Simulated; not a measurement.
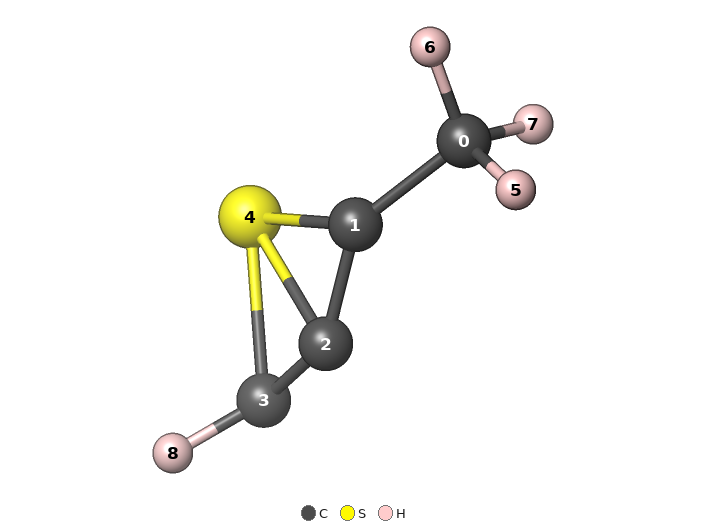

Starting geometry of the run. Atoms are numbered from 0, in the order of the input.

Input file:

```yaml
crystal:
  periodic: [false, false, false]
  atoms:
    - {symbol: C, position_ang: [-0.100690, -0.636781, -1.427918]}
    - {symbol: C, position_ang: [0.122671, -0.315820, -0.012023]}
    - {symbol: C, position_ang: [-0.461880, 0.147190, 1.059355]}
    - {symbol: C, position_ang: [-0.203372, 1.111150, 1.960736]}
    - {symbol: S, position_ang: [1.267747, 0.947299, 0.778709]}
    - {symbol: H, position_ang: [-1.007616, -1.241431, -1.501413]}
    - {symbol: H, position_ang: [0.722087, -1.215336, -1.849566]}
    - {symbol: H, position_ang: [-0.244365, 0.265868, -2.029902]}
    - {symbol: H, position_ang: [-0.006081, 0.891762, 3.004923]}
basis:
  gaussian: {orbitals: "6-31G*"}
hamiltonian: {xc: {name: r2SCAN}, dispersion: rvv10}
md: {timestep: 1 fs, n_steps: 30, ensemble: nvt_langevin, temperature: 1500, initial_velocities: maxwell_boltzmann, friction: 0.01, seed: 657}
```

It was started with:

```sh
dft run in.yaml --threads 2 --pin off --events-out ev --progress --plain --max-ram 4352MiB
```

Output (its end):

```
mean field -15036.69035894 eV, -552.5881784562 hartree, gradient 8.3e-6 eV, S^2 0.000000; 1 other end points of the search recorded, 0 dependent functions left out
the calculation of the forces begins
reference -15036.69036609 eV, -552.5881787189 hartree; 22, 22 occupied and 65, 65 virtual orbitals, 1038 factors
md step    30: t =    30.00 fs  T =   628.4 K  F+E_penalty+E_count = -15036.69035894 eV  E_kin = 0.731016 eV  (53 SCF iters)
Total energy: -15036.69036609 eV, -552.5881787189 hartree
Atom 0 at    -0.004279    -0.568812    -1.491251 Å, force    -0.704279    -1.004446     2.137595 eV/Å
Atom 1 at    -0.133718    -0.200114     0.019978 Å, force     2.057738    -0.336364    -2.937860 eV/Å
Atom 2 at    -0.527682     0.144246     1.195143 Å, force     0.670829     1.063823     2.193216 eV/Å
Atom 3 at    -0.342431     1.035084     2.247143 Å, force    -0.090278     0.375101    -3.439290 eV/Å
Atom 4 at     1.262205     1.008439     0.879718 Å, force    -1.848574    -0.597916     0.240871 eV/Å
Atom 5 at    -0.847778    -1.282297    -1.715034 Å, force     0.332084     1.198521    -0.222934 eV/Å
Atom 6 at     0.881699    -1.167920    -1.760925 Å, force     0.152195     0.015523     0.847377 eV/Å
Atom 7 at     0.116645     0.324709    -2.093969 Å, force    -0.832769     0.336608    -0.280099 eV/Å
Atom 8 at     0.132998     0.942427     3.176690 Å, force     0.263056    -1.050849     1.461123 eV/Å
Dipole moment:     0.052591    -0.380114    -0.359015 e Å
```

Self-consistency was reached.

The run behind this (9 atoms in its input) needed 2.6 min on 2 threads of Arm Neoverse V1. The host was shared, and the program was a development build.
